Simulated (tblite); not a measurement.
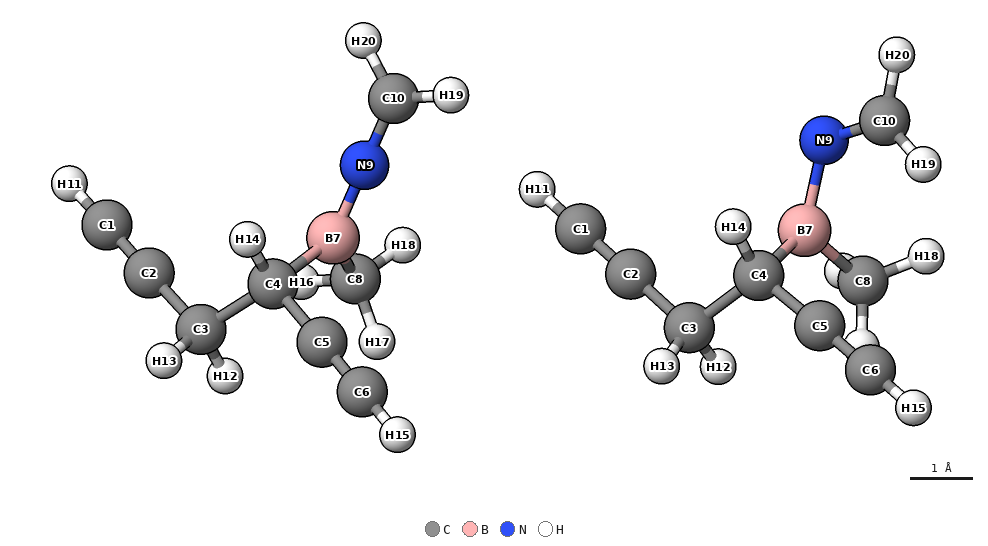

Two geometries of C$_{8}$H$_{10}$BN, drawn at one scale. One is the start of a relaxation, the other its converged end. A ball-and-stick model, seen at a tilt.

These are results of tblite 0.8.0, GFN2-xTB geometry optimisation, gas phase, not measurements. 

Question: Which one is relaxed?

Answer: The left one is the relaxed one. After 141 geometry steps the energy has fallen by 114.0 kJ/mol. The atom that moves furthest after the best rigid fit is H19 (1.18 Å). By element the largest moves are H 1.18 Å, N 0.81 Å, C 0.48 Å, B 0.46 Å. Some distances before and after: B7–N9 1.508 → 1.337 Å, N9–C10 1.277 → 1.240 Å, C3–H12 1.127 → 1.093 Å, C5–C6 1.226 → 1.198 Å. Bond angles that change, for instance: B7–N9–C10 118.4° → 178.5°, N9–C10–H20 116.6° → 121.6°, C5–C4–H14 112.7° → 107.8°. Among other motions, groups turn about B7–C8 by about 45°, C4–B7 by about 20°. The run took 3 s on 1 thread of Intel(R) Xeon(R) Processor @ 2.50GHz (shared host).
